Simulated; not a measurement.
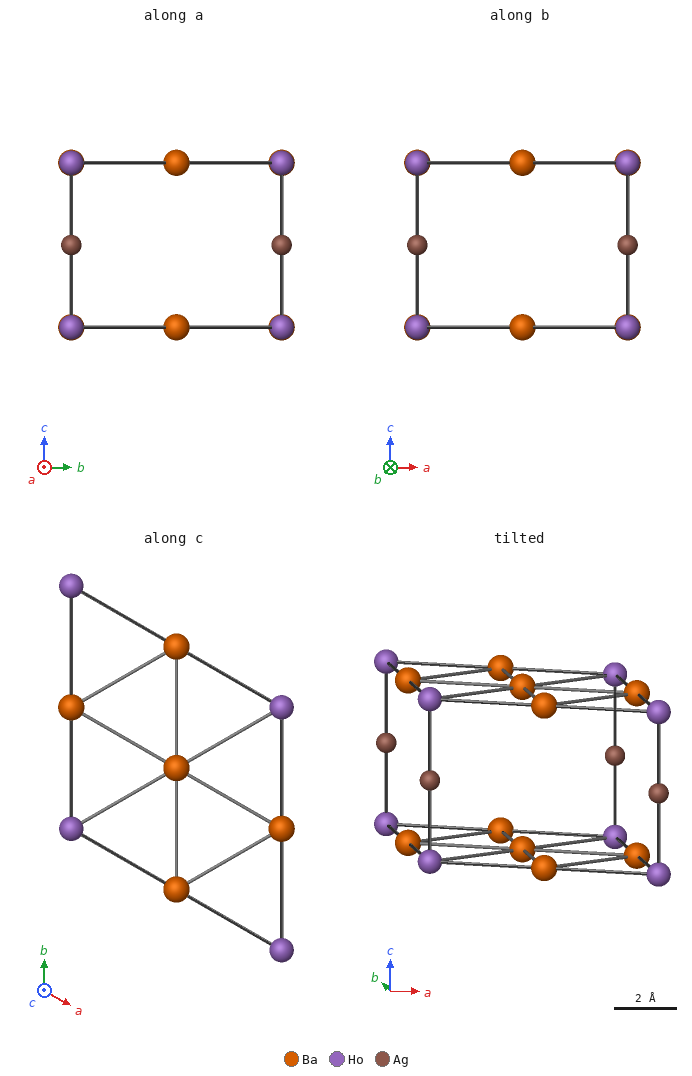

Ball-and-stick drawing of the structure, looking along the a axis, along the b axis, along the c axis and slightly off an axis. The wireframe shows the conventional unit cell.

Lattice parameters: a = 7.9182 Å, b = 7.9182 Å, c = 5.3624 Å, α = 90.000°, β = 90.000°, γ = 120.000°.

From the views, write a CIF in P1 with every atom of the cell.

Answer.
```cif
data_structure
_symmetry_space_group_name_H-M 'P 1'
_symmetry_Int_Tables_number 1
_cell_length_a 7.9182
_cell_length_b 7.9182
_cell_length_c 5.3624
_cell_angle_alpha 90.000
_cell_angle_beta 90.000
_cell_angle_gamma 120.000
_cell_volume 291.17
loop_
_atom_site_label
_atom_site_type_symbol
_atom_site_fract_x
_atom_site_fract_y
_atom_site_fract_z
_atom_site_occupancy
Ba1 Ba 0.5000 0.5000 0.0000 1
Ba2 Ba 0.5000 0.0000 0.0000 1
Ba3 Ba 0.0000 0.5000 0.0000 1
Ho1 Ho 0.0000 0.0000 0.0000 1
Ag1 Ag 0.0000 0.0000 0.5000 1
```

Its origin is a random cell made by a generator, so it need not be a real form of the compound. The structure drawn was relaxed with DFT PBE, scalar-relativistic, plane waves, PAW; 4f electrons in the core of a trivalent norm-conserving potential.

Run time: the PBE cell relaxation behind this (5 atoms in its input) needed 14 min (wall time) on one thread of AMD EPYC (Zen 3), with a peak memory of 1.1 GiB. The command was `dft run input.yaml --threads 1 --pin off --max-ram 2560MiB --backend cpu --events-out ev --progress --plain --runs-dir out`. The host was shared, so the time is rough. The program was a development build.
